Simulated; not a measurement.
# CH2BClSi: what the fields show

Input

```
crystal:
  periodic: [false, false, false]
  atoms:
    - {symbol: C, position_ang: [-1.355979, 0.176177, -0.816288]}
    - {symbol: B, position_ang: [-1.188852, 0.400690, 0.636275]}
    - {symbol: Cl, position_ang: [-1.991103, 2.011835, 1.191496]}
    - {symbol: Si, position_ang: [-1.761355, 1.799706, -1.341074]}
    - {symbol: H, position_ang: [-0.998706, -0.694942, -1.370203]}
    - {symbol: H, position_ang: [-0.613555, -0.170026, 1.525146]}
basis:
  gaussian: {orbitals: def2-TZVPD}
hamiltonian: {xc: {name: PBE0}}
output: {forces: true, orbitals: {seedname: orbitals}}
```

Command:

```sh
dft run input.yaml --threads 1 --pin off --max-ram 2610MiB --events-out events.jsonl --progress --plain --runs-dir runs
```

Geometry: PBE0-D3(BJ)/def2-SVP.

Computed with isolated molecule in a Gaussian basis; Kohn-Sham density functional theory, functional PBE0.

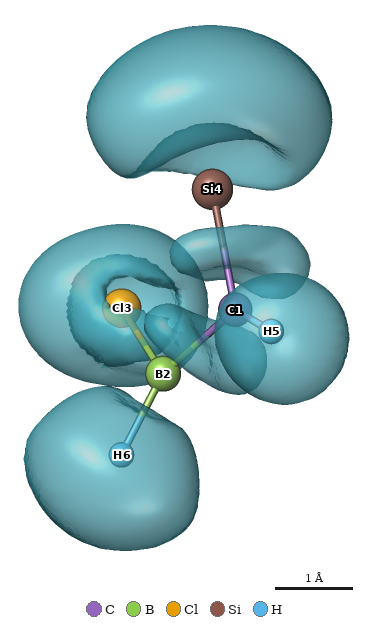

Figure 1. Isosurface of the electron localisation function at 0.8 (cyan), seen at an oblique angle. Core shells and regions of very low density are left out.

Q: Describe the localisation domains.

A: The surface consists of one region between bonded B–C atoms (shared pairs), one region between bonded C–Si atoms (shared pairs), two regions around hydrogen nuclei, one region on Cl in which the atom's valence shell and bonds are merged and one lobe on Si, pointing away from the bonds (lone pairs). Along the contacts the grid gives the following. C–B (1.48 Å): the ELF peaks at about 0.95 between the atoms, as expected for a covalent bond. C–Si (1.75 Å): the ELF peaks at about 0.95 between the atoms: a covalent bond.

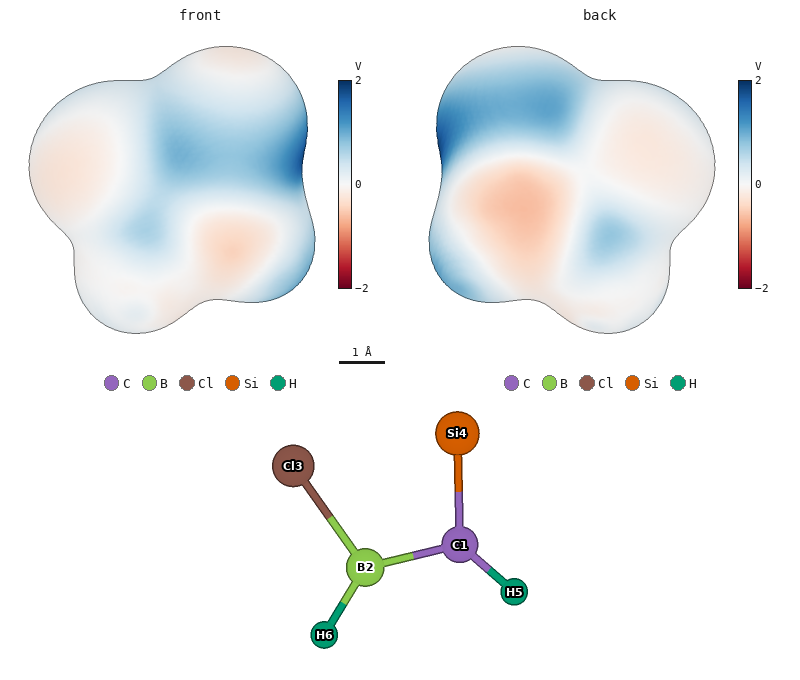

Figure 2. The molecular electrostatic potential painted on the density surface at 0.002 e/bohr³, seen from the front and from behind; the colour scale runs from red (negative) to blue (positive). The bare structure is drawn below in the same view.

Q: Where is the surface potential most negative and most positive?

A: The most negative region (about −0.6 V) lies over C1, the most positive (about +1.8 V) over Si4.

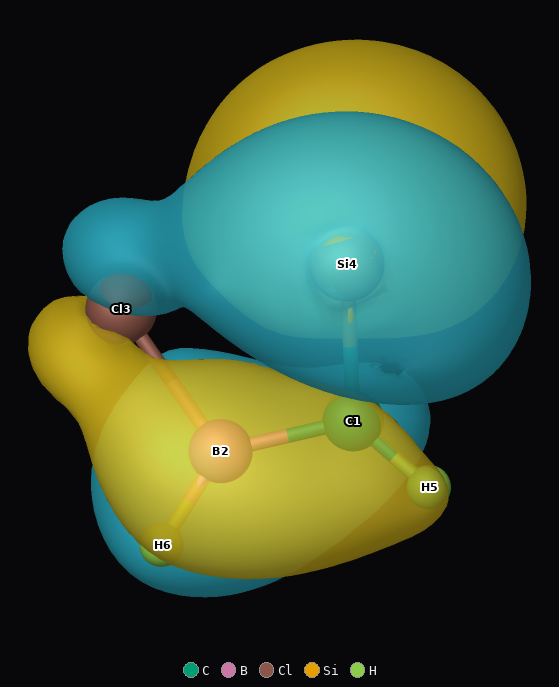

Figure 3. The LUMO at ±0.05 Å⁻³ᐟ² (yellow and cyan are the two phases), seen across its widest extent.

Q: Describe this orbital and give its energy.

A: It lies mainly on Si4 (about 65 %), B2 (about 20 %) and C1 (about 10 %). Its energy is −2.22 eV.

Cost: the run behind this (6 atoms in its input) took 6.3 s on one thread of Arm Neoverse V2. The host was shared, and the program was a development build.
